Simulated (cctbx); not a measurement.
# Bonding in the diffraction of FeSi

FeSi (space group P2₁3, No. 198), with a = 4.465 Å. Static structure factors of the conventional cell, from a density by PBE in GPAW (a 450 eV cutoff and 5 × 5 × 5 k-points), are set against those of free spherical atoms at the same places. The cell and the atoms were relaxed with PBE first. The run is spin-polarised and started ferromagnetic. The right panel gives the relative changes of the structure factors for X-rays and for electrons, without the weakest reflections.

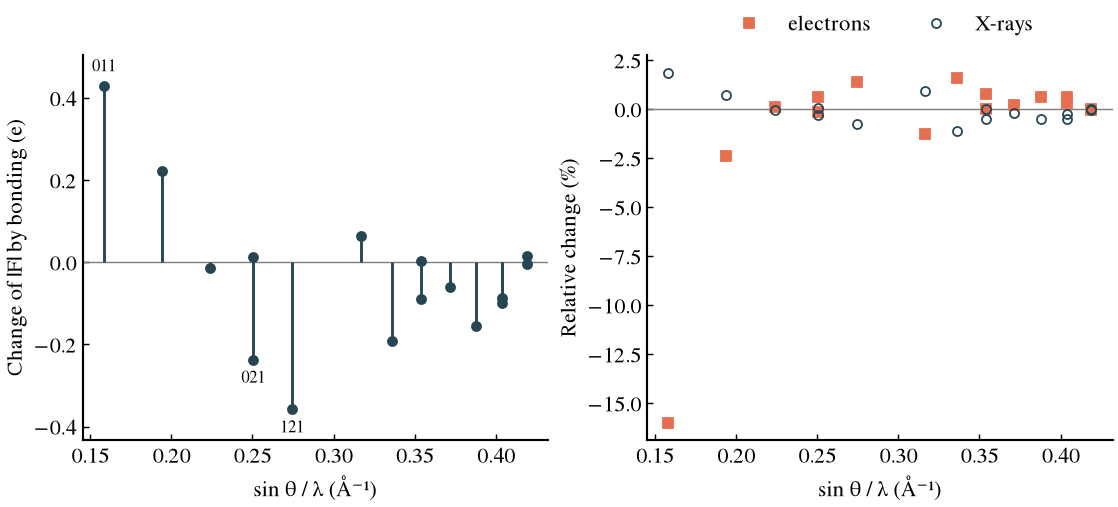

Among the reflections shown the largest change is on 011: |F| goes from 23.11 to 23.54 e, a change of +1.9 %. Electrons feel the nuclei and the electrons together, and at low angles the two nearly cancel, so the same change of density weighs more: for electrons the structure factor of 011 changes by −16.0 %, for X-rays by 1.9 %.

Unless a measurement is named, the values are calculated.

Measured cost of this study's runs, whether or not they are used above (FeSi), on shared hosts:

| program | run | level | atoms | k-mesh | cutoff | hardware | wall time |
| --- | --- | --- | --- | --- | --- | --- | --- |
| GPAW | SCF and density | PBE, spin-polarised | 8 | 5×5×5 | 450 eV | 4 MPI ranks of Arm Neoverse V1 | 50 s |
| cctbx | structure factors | – | – | – | – | 1 thread of Arm Neoverse V1 | 0.42 s |

Each time is that of one step. Some steps read the files of earlier runs, which need not all be listed here.
